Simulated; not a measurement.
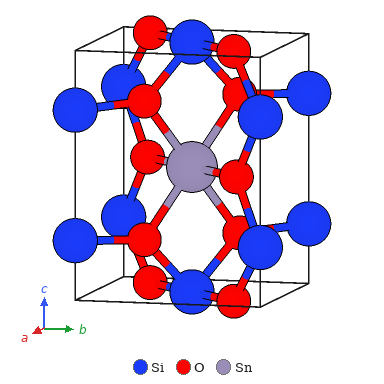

System: Si₃SnO₈, space group Cmmm (No. 65) (cell built by us, not taken from a database). The picture shows the cell.

The given structure:
```yaml
crystal:
  lattice:
    - [3.11026, -3.01900, 0.00000]
    - [3.11026, 3.01900, 0.00000]
    - [0.00000, 0.00000, 5.66450]
  atoms:
    - { symbol: Si, position: [0.50000, 0.50000, 0.00000] }
    - { symbol: Si, position: [0.00000, 0.00000, 0.76125] }
    - { symbol: O, position: [0.19426, 0.19426, 0.00000] }
    - { symbol: O, position: [0.80574, 0.80574, 0.00000] }
    - { symbol: O, position: [0.70421, 0.29579, 0.77745] }
    - { symbol: O, position: [0.29579, 0.70421, 0.77745] }
    - { symbol: Sn, position: [0.50000, 0.50000, 0.50000] }
    - { symbol: Si, position: [0.00000, 0.00000, 0.23875] }
    - { symbol: O, position: [0.17475, 0.17475, 0.50000] }
    - { symbol: O, position: [0.82525, 0.82525, 0.50000] }
    - { symbol: O, position: [0.70421, 0.29579, 0.22255] }
    - { symbol: O, position: [0.29579, 0.70421, 0.22255] }
```

Method: Born effective charges by linear response at the zone centre, in units of the proton charge, Cartesian axes of the given cell; DFT, PBEsol, plane waves, PAW. Level: PBEsol, no spin polarisation.

```json
{"setting": "periodic directions", "value": "3"}
{"setting": "potentials", "value": "PAW"}
{"setting": "wave cutoff", "value": "420 eV"}
{"setting": "k mesh", "value": "4×4×4"}
```

What does the calculation give for the mean Born effective charge of each atom? The cases: Si 1; Si 2; O 1; O 2; O 3; O 4; Sn; Si 3; O 5; O 6; O 7; O 8.

The largest in size is that of Sn, 4.12 e, and the charges add up to 0.00 e. O 3, O 4, O 7 and O 8 are equally anisotropic; for O 3: its diagonal components run from −2.65 to −1.31 e. The Born charge xx, in e, is 4.336 for Si 1, 3.431 for Si 2, −2.625 for O 1, −2.625 for O 2, −1.313 for O 3, −1.313 for O 4, 4.317 for Sn, 3.431 for Si 3, −2.506 for O 5, −2.506 for O 6, −1.313 for O 7 and −1.313 for O 8. The Born charge zz, in e, is 4.251 for Si 1, 4.248 for Si 2, −2.139 for O 1, −2.139 for O 2, −2.088 for O 3, −2.088 for O 4, 4.261 for Sn, 4.248 for Si 3, −2.189 for O 5, −2.189 for O 6, −2.088 for O 7 and −2.088 for O 8.

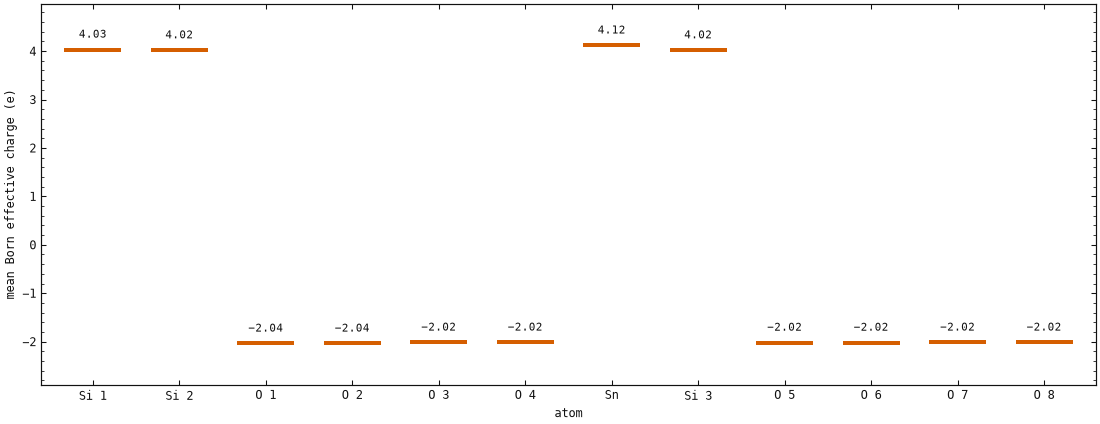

Caveats: empty bands loosely converged; field response not settled on the k mesh; reference bands not vouched for.

The PBEsol phonon run behind this needed 25 s of wall time on one NVIDIA H100 GPU, with 2 threads of AMD EPYC 7R13 (Zen 3). The host was shared, and the program was a development build.
